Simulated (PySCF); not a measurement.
C$_{10}$H$_{24}$O$_{2}$Si (SiEt2(OiPr)2)

```yaml
atoms:
  - { symbol: Si, position_ang: [0.7105, -0.0520, 0.2658] }
  - { symbol: C, position_ang: [1.0622, -0.1932, 2.1012] }
  - { symbol: C, position_ang: [1.1277, -1.6177, 2.6477] }
  - { symbol: H, position_ang: [0.2634, 0.3670, 2.6197] }
  - { symbol: H, position_ang: [1.9970, 0.3553, 2.3136] }
  - { symbol: H, position_ang: [1.2561, -1.6312, 3.7416] }
  - { symbol: H, position_ang: [0.2069, -2.1710, 2.4087] }
  - { symbol: H, position_ang: [1.9680, -2.1832, 2.2161] }
  - { symbol: C, position_ang: [2.1333, -0.5574, -0.8416] }
  - { symbol: C, position_ang: [2.4088, -2.0566, -0.9215] }
  - { symbol: H, position_ang: [3.0294, -0.0138, -0.4937] }
  - { symbol: H, position_ang: [1.9165, -0.1494, -1.8435] }
  - { symbol: H, position_ang: [3.2098, -2.2875, -1.6412] }
  - { symbol: H, position_ang: [2.7187, -2.4690, 0.0511] }
  - { symbol: H, position_ang: [1.5115, -2.6144, -1.2311] }
  - { symbol: O, position_ang: [0.3815, 1.5263, -0.1732] }
  - { symbol: C, position_ang: [-0.5926, 2.3486, 0.4417] }
  - { symbol: C, position_ang: [-1.4147, 3.0156, -0.6461] }
  - { symbol: C, position_ang: [0.0931, 3.3568, 1.3473] }
  - { symbol: H, position_ang: [-1.2737, 1.7264, 1.0578] }
  - { symbol: H, position_ang: [-0.7608, 3.6233, -1.2905] }
  - { symbol: H, position_ang: [-2.1883, 3.6692, -0.2153] }
  - { symbol: H, position_ang: [-1.9092, 2.2620, -1.2765] }
  - { symbol: H, position_ang: [0.6722, 2.8475, 2.1316] }
  - { symbol: H, position_ang: [0.7874, 3.9765, 0.7589] }
  - { symbol: H, position_ang: [-0.6403, 4.0178, 1.8339] }
  - { symbol: O, position_ang: [-0.6392, -1.0086, 0.0426] }
  - { symbol: C, position_ang: [-1.6400, -0.9717, -0.9514] }
  - { symbol: C, position_ang: [-2.4424, -2.2535, -0.8381] }
  - { symbol: C, position_ang: [-1.0695, -0.7682, -2.3460] }
  - { symbol: H, position_ang: [-2.3146, -0.1201, -0.7308] }
  - { symbol: H, position_ang: [-1.8020, -3.1214, -1.0612] }
  - { symbol: H, position_ang: [-3.2913, -2.2546, -1.5384] }
  - { symbol: H, position_ang: [-2.8291, -2.3702, 0.1844] }
  - { symbol: H, position_ang: [-0.5269, 0.1867, -2.4132] }
  - { symbol: H, position_ang: [-0.3776, -1.5852, -2.6052] }
  - { symbol: H, position_ang: [-1.8760, -0.7529, -3.0948] }
```

Geometry: PBE0-D3(BJ)/def2-SVP.

All numbers below come from PySCF 2.14.0, B3LYP/def2-SVPD, SCF density, gas phase.

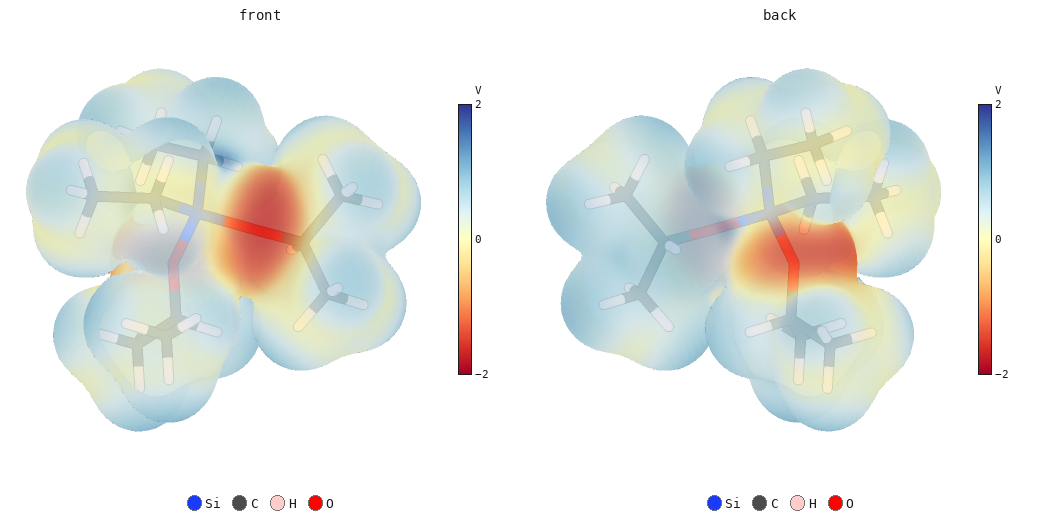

Figure 1. The molecular electrostatic potential painted on the density surface at 0.004 e/bohr³, seen from the front and from behind; the colour scale runs from red (negative) to blue (positive).

Question: Where is the surface potential most negative and most positive?

Answer: The most negative region (about −1.5 V) lies over O16, the most positive (about +1.2 V) over Si1. O16 is a likely acceptor of a hydrogen bond.

Question: How polar is the molecule by this calculation?

Answer: Its dipole moment is 0.74 D.

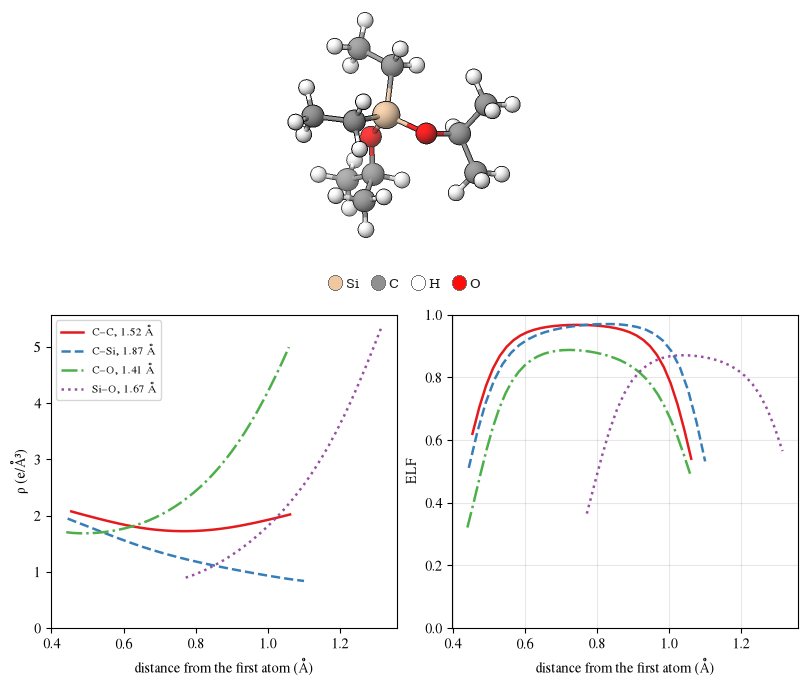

Figure 2. Total electron density and electron localisation function along straight lines between neighbouring atoms. The curves leave out the atomic cores. The structure is drawn too.

Question: What kind of bonding do the profiles show?

Answer: C–C (1.52 Å): the density is about 1.7 e/Å³ at the midpoint; the ELF peaks at about 0.95 between the atoms; a covalent bond.
C–Si (1.87 Å): ρ at the midpoint is about 1 e/Å³; the ELF peaks at about 1 between the atoms; a covalent bond.
C–O (1.41 Å): ρ is about 2 e/Å³ halfway, with its minimum of 1.7 e/Å³ about 0.5 Å from C; the ELF peaks at about 0.90 between the atoms: a polar covalent bond.
Si–O (1.67 Å): ρ at the midpoint is about 1.1 e/Å³; the ELF peaks at about 0.85 between the atoms; a polar covalent bond.

Run time: the TDDFT B3LYP/def2-SVPD run behind this (37 atoms in its input) needed 3.7 min of wall time on 2 threads of AMD EPYC 7R43, with a peak memory of 3.1 GiB. The host was shared with other jobs, which can slow a run.
